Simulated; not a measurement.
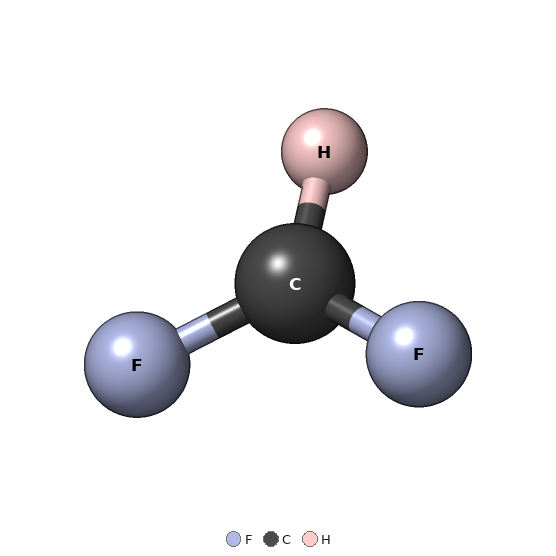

Every bond is drawn as one stick, whatever its order.

Charge +1, singlet. The geometry was computed by an optimisation with PBE0-D4/def2-TZVP. No frequency run is at hand to confirm it as a minimum.

What is the molecular formula?

CHF₂⁺, 4 atoms: 1 carbon, 1 hydrogen and 2 fluorine.

Write the SMILES.

F[CH+]F

The PBE0-D4/def2-TZVP relaxation behind this (4 atoms in its input) took 4.6 s of wall time on 2 threads of Arm Neoverse V2. The host was shared, and the program was a development build.
